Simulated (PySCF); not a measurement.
**Run report: CH₅Al, single-point calculation**

System: CH₅Al.
Method: CCSDT/STO-3G, RHF (PySCF 2.14.0).

A bond length was changed on purpose from its optimised value.

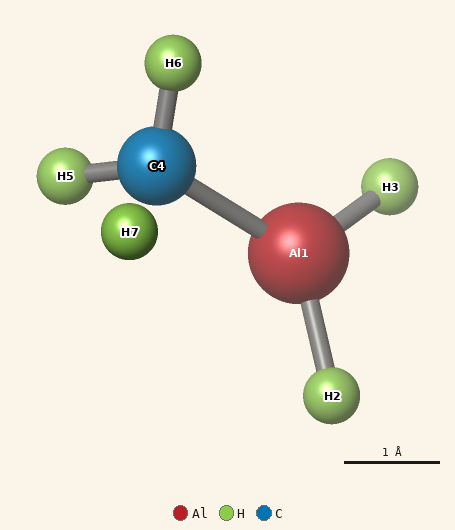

Fig. 1: The structure (ball-and-stick view, seen at a tilt; atoms are numbered from 1 in the order of the input). Sticks mark near contacts. Bond lengths as drawn: Al–C 1.98 Å, Al–H 1.55 Å and C–H 1.10 Å.

Input file (input.py)
```python
from pyscf import gto, scf, cc

mol = gto.Mole()
mol.atom = 'input.xyz'
mol.verbose = 3
mol.basis = 'sto-3g'
mol.max_memory = 1860
mol.spin = 0
mol.build()

mf = scf.RHF(mol)
mf.conv_tol = 1e-10
mf.kernel()
if not mf.converged:
    mf = mf.newton().run(mf.mo_coeff, mf.mo_occ)

mycc = cc.CCSDT(mf, frozen=6)
mycc.kernel()
e_final = mycc.e_tot
print(f'total energy: {e_final:.8f} hartree')
```

File input.xyz
```
7
CH5Al
Al     0.126867     1.541291    -0.481224
H      1.674237     1.646041    -0.438914
H     -0.562453     2.930921    -0.511204
C     -0.862173    -0.179229    -0.481134
H     -0.983983    -0.608529    -1.483484
H     -1.874613    -0.074979    -0.069554
H      0.049890    -1.563640     0.595200
```

Command:
```bash
OMP_NUM_THREADS=1 python input.py
```

Log
```
converged SCF energy = -279.099468955884
_make_eris_incore_RCCSDT

WARN: A large `blksize` is being used, which may cause large memory consumption
      for storing contraction intermediates. If memory is sufficient, consider using
      `pyscf.cc.rccsdt_highm.RCCSDT` instead.

WARN: A large `blksize_oovv` is being used, which may cause large memory consumption
      for storing contraction intermediates. If memory is sufficient, consider using
      `pyscf.cc.rccsdt_highm.RCCSDT` instead.

WARN: A large `blksize_oooo` is being used, which may cause large memory consumption
      for storing contraction intermediates. If memory is sufficient, consider using
      `pyscf.cc.rccsdt_highm.RCCSDT` instead.

RCCSDT converged
E(RCCSDT) = -279.2894986045884   E_corr = -0.1900296487039951
E_corr(same-spin) = -0.00481847221231264
E_corr(oppo-spin) = -0.185211176491682
total energy: -279.28949860 hartree
```

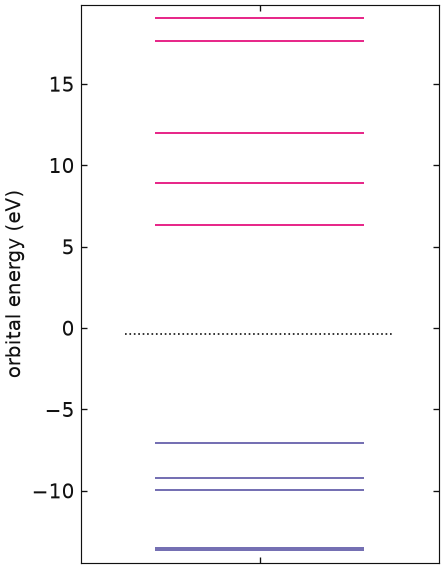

Fig. 2: Orbital energies near the frontier (SCF reference); the dotted line parts filled from empty levels, and levels within 0.02 eV of each other stand side by side. Highest filled −7.07 eV, lowest empty 6.33 eV, 13.40 eV apart.

Results in brief

| quantity | value |
| --- | --- |
| outcome | converged |
| total energy | −279.289499 hartree |
| SCF energy | −279.099469 hartree |
| correlation energy | −0.190030 hartree |
| basis functions | 19 |
| T1 diagnostic | 0.013 |
| HOMO of the SCF reference | −7.07 eV |
| LUMO of the SCF reference | 6.33 eV |
| hardware | 1 thread of Arm Neoverse V1, 24 GiB of memory available, shared host |
| wall time | 1.2 s |
| peak memory | 0.11 GiB |
